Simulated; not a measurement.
```sh
dft run in.yaml --threads 2 --pin off --events-out ev --progress --plain --max-ram 4352MiB
```

```yaml
crystal:
  periodic: [false, false, false]
  atoms:
    - {symbol: C, position_ang: [-1.527957, -0.975419, -0.478817]}
    - {symbol: Si, position_ang: [-0.082762, -0.127061, -0.556410]}
    - {symbol: C, position_ang: [1.054095, 0.692796, 0.467134]}
    - {symbol: H, position_ang: [-2.286049, -1.503953, -1.035555]}
    - {symbol: H, position_ang: [1.940356, 1.165077, 0.064830]}
    - {symbol: H, position_ang: [0.902325, 0.748570, 1.538819]}
basis:
  gaussian: {orbitals: def2-TZVPP}
magnetization: {spin_polarized: true, initial_magnetization: 1}
hamiltonian: {xc: pbe, dispersion: d4}
```

Describe the molecule in this file.

Formula C2H3Si. The point group is Cs. It is an open-shell species. All atoms lie on one plane. Coordination: 1 C bent; 1 Si bent; 1 C trigonal planar.

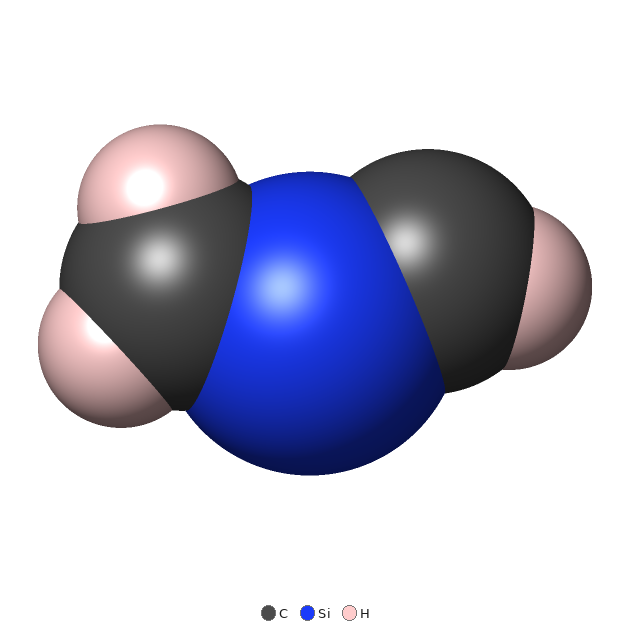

Time and hardware: a run of the PBE-D4/def2-TZVPP calculation behind this (6 atoms in its input) needed 12 s of wall time on 2 threads of AMD EPYC 7571. The host was shared with other jobs. The program was a development build.
